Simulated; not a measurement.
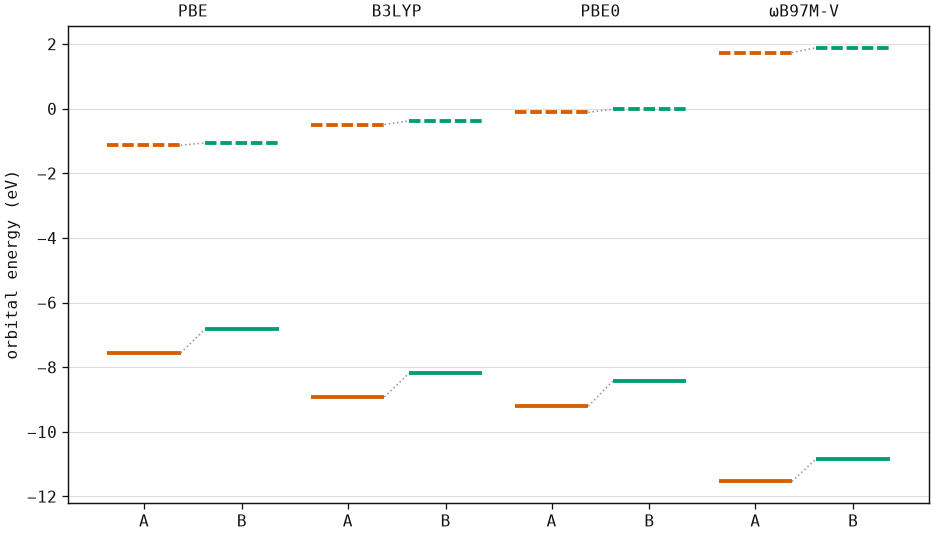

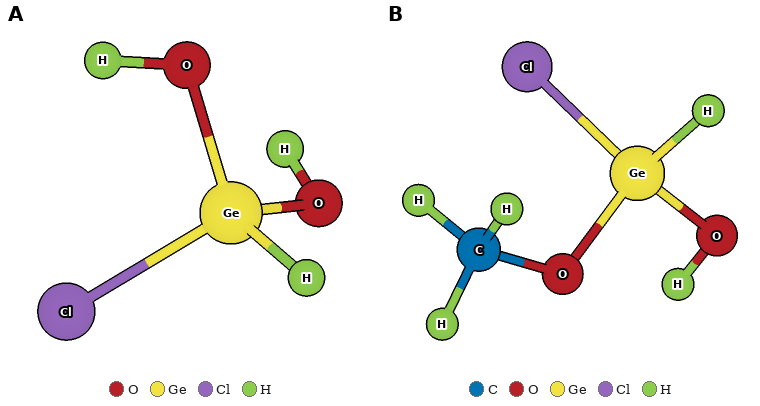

One change: A, GeH₃O₂Cl (SMILES [OH][GeH]([OH])[Cl]), becomes B, CH₅ClGeO₂ (SMILES C[O][Ge@@H]([OH])[Cl]). H on O is replaced by CH₃. HOMO (solid) and LUMO (dashed) computed in def2-TZVPP at PBE0-D4/def2-TZVP geometries, both minima by their frequencies, gas phase. Empty levels above zero depend strongly on the basis.

Question: What does the change do to HOMO and LUMO?

Answer: PBE: the HOMO rises by 0.74 eV, the LUMO rises by 0.08 eV, and the separation goes from 6.42 to 5.76 eV. B3LYP: the HOMO rises by 0.74 eV, the LUMO rises by 0.11 eV, and the separation goes from 8.43 to 7.81 eV. PBE0: the HOMO rises by 0.77 eV, the LUMO rises by 0.10 eV, and the separation goes from 9.09 to 8.42 eV. ωB97M-V: the HOMO rises by 0.71 eV, the LUMO rises by 0.15 eV, and the separation goes from 13.27 to 12.72 eV.

Question: Do the functionals agree on the effect?

Answer: They agree on the direction for both levels; the HOMO shift lies between 0.71 and 0.77 eV and the LUMO shift between 0.08 and 0.15 eV, while the separations themselves differ by up to 7.0 eV between functionals.

Caveats: one conformer of each flexible molecule.
